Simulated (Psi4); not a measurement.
# CHF2 (difluoromethyl radical): UB2PLYP/def2-SVPD (density fitting, density fitting for correlation, sweep point 2)

What is the vertical ionisation energy of CHF2 (difluoromethyl radical) at UB2PLYP/def2-SVPD (density fitting, density fitting for correlation, sweep point 2)? 

The calculation is run with Psi4 1.11.

## Step 1: The structure to begin with

CHF2 has 4 atoms, charge 0, and is taken as a doublet. SMILES: `F[CH]F`. The coordinates come from a PBE0-D4/def2-TZVP relaxation.

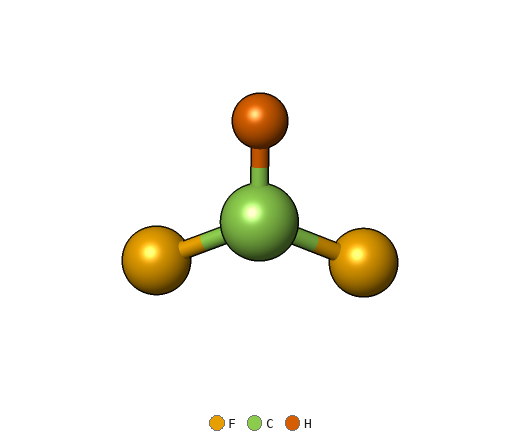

The structure, seen from a chosen angle (fluorine amber, carbon green, hydrogen orange).

## Step 2: A single-point energy at UB2PLYP/def2-SVPD (density fitting, density fitting for correlation, sweep point 2)

The input, job.dat:

```
memory 1.6 GB

molecule {
  0 2
  F     -1.208200     0.264600    -0.141700
  C      0.038600     0.063400     0.244400
  F      0.433100    -1.166800    -0.029600
  H      0.736500     0.838700    -0.073100
  symmetry c1
}

set {
  basis                def2-SVPD
  reference            uks
  puream               true
  scf_type             df
  dft_radial_points    99
  dft_spherical_points 590
  num_frozen_docc      3
  maxiter              150
}

energy_value = energy('b2plyp')
```

Run with:

```bash
$ psi4 -i job.dat -o job.out -n 1
```

job.out:

```text
[...]
  Running in c1 symmetry.
[...]
  Nuclear repulsion =   70.538268333855825
[...]
  Multiplicity = 2
[...]
  Nalpha       = 13
  Nbeta        = 12
[...]
    Number of basis functions: 74
[...]
   @DF-UKS iter   1:  -237.77055150433145   -3.41195e-01   4.14551e-03 DIIS/ADIIS
[...]
   @DF-UKS iter   8:  -237.80395431948210   -5.57559e-08   7.69011e-07 DIIS
[...]
   @S^2 Observed:                7.535790681E-01
[...]
    Orbital Energies [Eh]
    ---------------------
    Alpha Occupied:
       1A    -25.414827     2A    -25.414791     3A    -10.812895
       4A     -1.452218     5A     -1.389489     6A     -0.817189
       7A     -0.682344     8A     -0.676958     9A     -0.648538
      10A     -0.571686    11A     -0.537678    12A     -0.520360
      13A     -0.323137
    Alpha Virtual:
      14A      0.057712    15A      0.105197    16A      0.108440
      17A      0.138510    18A      0.181638    19A      0.182068
      20A      0.194299    21A      0.200772    22A      0.223850
      23A      0.250678    24A      0.327601    25A      0.343208
[...]
  @DF-UKS Final Energy:  -237.80395431948210
   => Energetics <=
    Nuclear Repulsion Energy =             70.5382683338558252
    One-Electron Energy =                -469.5176090756596068
    Two-Electron Energy =                 173.9258942452513566
    DFT Exchange-Correlation Energy =     -12.7505078229296966
    Empirical Dispersion Energy =           0.0000000000000000
    VV10 Nonlocal Energy =                  0.0000000000000000
    Total Energy =                       -237.8039543194821022
[...]
 Multipole Moments:
 ------------------------------------------------------------------------------------
     Multipole            Electronic (a.u.)      Nuclear  (a.u.)        Total (a.u.)
 ------------------------------------------------------------------------------------
 L = 1.  Multiply by 2.5417464519 to convert [e a0] to [Debye]
 Dipole X            :         -0.7773376            1.1700179            0.3926803
 Dipole Y            :         -0.8980208            1.3482436            0.4502228
 Dipole Z            :         -0.0867070            0.0857107           -0.0009962
 Magnitude           :                                                    0.5974106
[...]
```

Run time: 10 s. Hardware: 1 thread of Intel Xeon Platinum 8259CL at 2.50GHz (Skylake/Cascade Lake), shared host; peak memory 0.69 GiB.

## Step 3: The singlet cation, same level

The input, job.in:

```
memory 1600 MB

molecule molecule1 {
  1 1
  F     -1.208200     0.264600    -0.141700
  C      0.038600     0.063400     0.244400
  F      0.433100    -1.166800    -0.029600
  H      0.736500     0.838700    -0.073100
  symmetry c1
}

set basis def2-SVPD
set puream true
set scf_type df
set dft_radial_points 99
set dft_spherical_points 590
set num_frozen_docc 3

energy_value, wavefunction = energy("b2plyp", return_wfn=True)
print_variables()
```

Run with:

```bash
$ psi4 -i job.in -o job.out -n 1
```

job.out:

```text
[...]
  Running in c1 symmetry.
[...]
  Nuclear repulsion =   70.538268333855825
[...]
  Multiplicity = 1
[...]
  Nalpha       = 12
  Nbeta        = 12
[...]
    Number of basis functions: 74
[...]
   @DF-RKS iter   1:  -237.34512267030161    8.42334e-02   5.70862e-03 ADIIS/DIIS
[...]
   @DF-RKS iter   8:  -237.42524882902569   -1.10409e-08   3.43602e-07 DIIS
[...]
    Orbital Energies [Eh]
    ---------------------
    Doubly Occupied:
       1A    -25.779596     2A    -25.779552     3A    -11.263591
       4A     -1.798328     5A     -1.732435     6A     -1.152135
       7A     -1.027552     8A     -1.017793     9A     -0.959906
      10A     -0.881172    11A     -0.871114    12A     -0.859581
[...]
  @DF-RKS Final Energy:  -237.42524882902569
   => Energetics <=
    Nuclear Repulsion Energy =             70.5382683338558252
    One-Electron Energy =                -460.6693410089447411
    Two-Electron Energy =                 165.2391845039418001
    DFT Exchange-Correlation Energy =     -12.5333606578785339
    Empirical Dispersion Energy =           0.0000000000000000
    VV10 Nonlocal Energy =                  0.0000000000000000
    Total Energy =                       -237.4252488290256906
[...]
 Multipole Moments:
 ------------------------------------------------------------------------------------
     Multipole            Electronic (a.u.)      Nuclear  (a.u.)        Total (a.u.)
 ------------------------------------------------------------------------------------
 L = 1.  Multiply by 2.5417464519 to convert [e a0] to [Debye]
 Dipole X            :         -0.3566322            1.1700179            0.8133857
 Dipole Y            :         -0.3826776            1.3482436            0.9655659
 Dipole Z            :          0.3337094            0.0857107            0.4194202
 Magnitude           :                                                    1.3303485
[...]
```

Run time: 6.6 s. Hardware: 1 thread of Intel Xeon Platinum 8259CL at 2.50GHz (Skylake/Cascade Lake), shared host; peak memory 0.69 GiB.

## Step 4: Outcome

Level: UB2PLYP/def2-SVPD (density fitting, density fitting for correlation, sweep point 2), 3 core orbitals frozen.

| quantity | value |
| --- | --- |
| doublet CHF2: total energy | -237.96814 Eh |
| doublet CHF2: HOMO energy (SCF part's orbitals) (highest over α and β) | -8.79 eV |
| doublet CHF2: LUMO energy (SCF part's orbitals) (lowest over α and β) | -0.16 eV |
| doublet CHF2: ⟨S²⟩ | 0.754 |
| singlet cation: total energy | -237.59923 Eh |
| singlet cation: HOMO energy (SCF part's orbitals) | -23.39 eV |
| singlet cation: LUMO energy (SCF part's orbitals) | -11.68 eV |
| singlet cation: HOMO–LUMO gap (SCF part's orbitals) | 11.71 eV |
| vertical ionisation energy (to the singlet cation) | 10.039 eV |

Removing an electron at fixed nuclei costs 10.04 eV (231 kcal/mol). Only the singlet of the ionised species was computed; a triplet could lie lower.
